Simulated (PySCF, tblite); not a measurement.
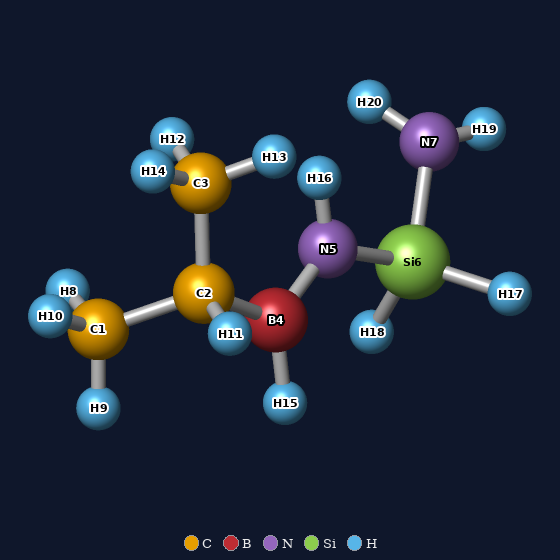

The molecule: C₃H₁₃BN₂Si, SMILES CC(C)BN[SiH2]N.

Kohn-Sham orbital energies near the frontier, CAM-B3LYP/def2-SVPD, PySCF, at a GFN2-xTB geometry (a minimum by its frequencies), isolated molecule; empty levels in grey, levels within 0.03 eV side by side.

### Where do the frontier orbitals lie?

HOMO at −9.07 eV, LUMO at 1.02 eV, 10.09 eV apart.

### How far below the HOMO does the next level lie?

0.31 eV.

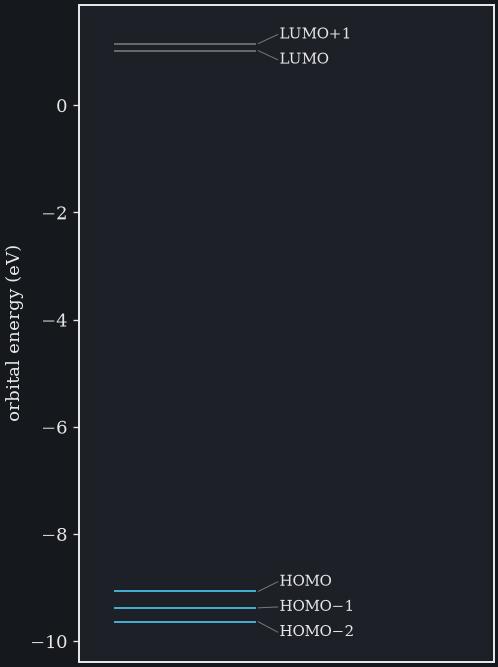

Caveats: the tight-binding geometry is rougher than a DFT one and adds to the error; one conformer of a flexible molecule; empty levels above zero depend strongly on the basis.

This (inputs of 20 atoms) needed 2.1 min, on one thread of Arm Neoverse N1. The hosts were shared, so the times are rough.
